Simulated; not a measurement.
## Electronic structure of CH2ClNSi (SMILES N#C[SiH2]Cl) in real space

Input

```
crystal:
  periodic: [false, false, false]
  atoms:
    - {symbol: N, position_ang: [0.718430, -2.181713, 0.871421]}
    - {symbol: C, position_ang: [0.411533, -1.147495, 0.468449]}
    - {symbol: Si, position_ang: [-0.052361, 0.521274, -0.167186]}
    - {symbol: Cl, position_ang: [-1.890827, 0.388435, -1.028262]}
    - {symbol: H, position_ang: [0.951932, 0.912484, -1.173851]}
    - {symbol: H, position_ang: [-0.096709, 1.443016, 0.983230]}
basis:
  gaussian: {orbitals: def2-TZVPP}
hamiltonian: {xc: pbe0, dispersion: d4}
output: {orbitals: {seedname: orbitals}}
```

Launched as:

```sh
dft run in.yaml --threads 2 --pin off --events-out ev --progress --plain --max-ram 32768MiB --backend cpu
```

Geometry: PBE0-D4/def2-TZVP.

Level of theory: RKS PBE0-D4/def2-TZVPP.

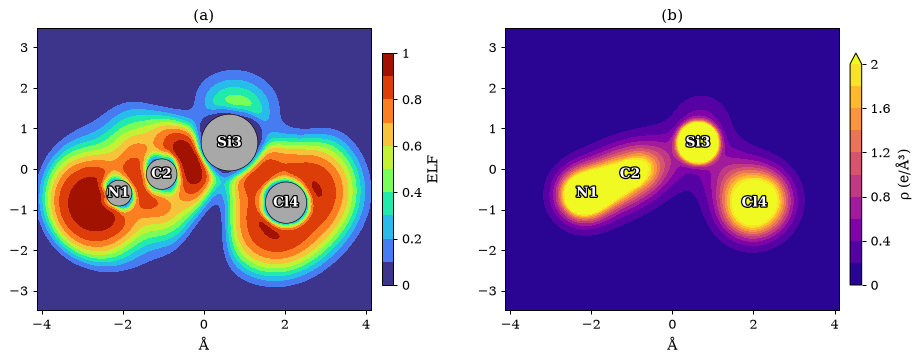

Figure 1. (a) electron localisation function; (b) electron density on the plane of atoms C2, Si3 and Cl4. Grey discs cover the atomic cores in the ELF map.

What does the map show?

The section cuts through N, C, Si and Cl sites.
C–N (1.15 Å): ρ at the midpoint is about 3.8 e/Å³; the ELF peaks at about 0.85 between the atoms; a multiple bond.
C–Si (1.84 Å): ρ at the midpoint is about 0.95 e/Å³; the ELF peaks at about 0.95 between the atoms; localised, covalent bonding.
Si–Cl (2.03 Å): the density is about 0.94 e/Å³ at the midpoint; the ELF peaks at about 0.90 between the atoms, as expected for a shared but strongly polarised pair.
The ELF also peaks beside Cl4 and N1, away from the bonds: lone-pair regions.

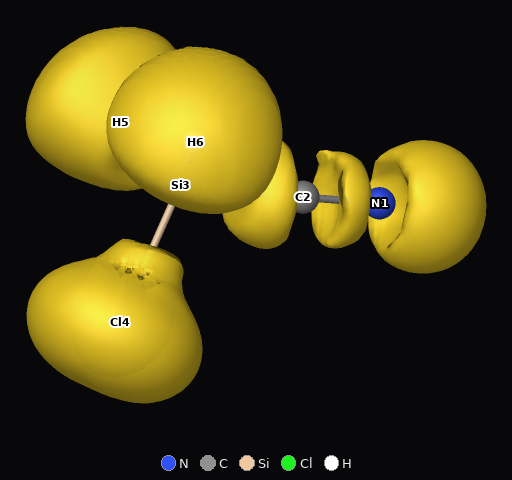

Figure 2. Isosurface of the electron localisation function at 0.8 (yellow), seen at a tilt. Core shells and regions of very low density are left out.

What do the ELF domains correspond to?

The surface consists of one region between bonded C–N atoms (shared pairs), one region between bonded C–Si atoms (shared pairs), two regions around hydrogen nuclei, one region on Cl in which the atom's valence shell and bonds are merged and one lobe on N, pointing away from the bonds (lone pairs).

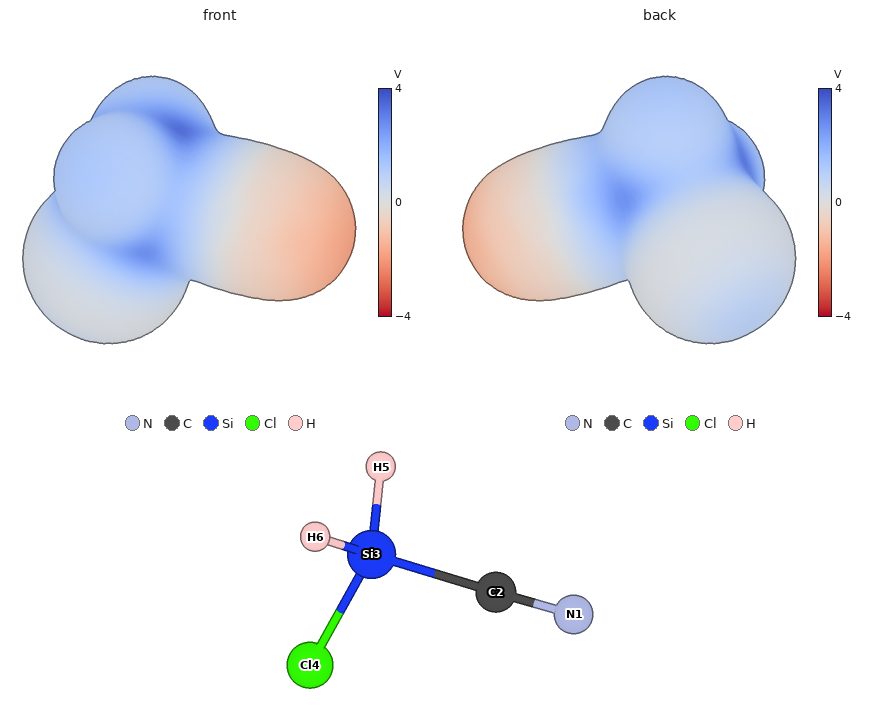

Figure 3. The molecular electrostatic potential painted on the density surface at 0.004 e/bohr³, seen from the front and from behind; red is negative and blue positive. The bare structure is drawn below in the same view.

Which sites attract a positive test charge, and which a negative one?

A positive charge is drawn to the negative regions and a negative charge to the positive ones. The most negative region (about −1.7 V, or −39 kcal/mol for a unit charge) lies over N1, the most positive (about +3.1 V, or +71 kcal/mol for a unit charge) over Si3. Cl4 shows a σ-hole: about +0.9 V, or +21 kcal/mol for a unit charge at the tip opposite its bond, against about +0.2 V on its flanks. N1 is a likely acceptor of a hydrogen bond.

Time and hardware: a run of the PBE0-D4/def2-TZVPP single point behind this (6 atoms in its input) took 2.1 s of wall time on 2 threads (processor not recorded). The program was a development build.
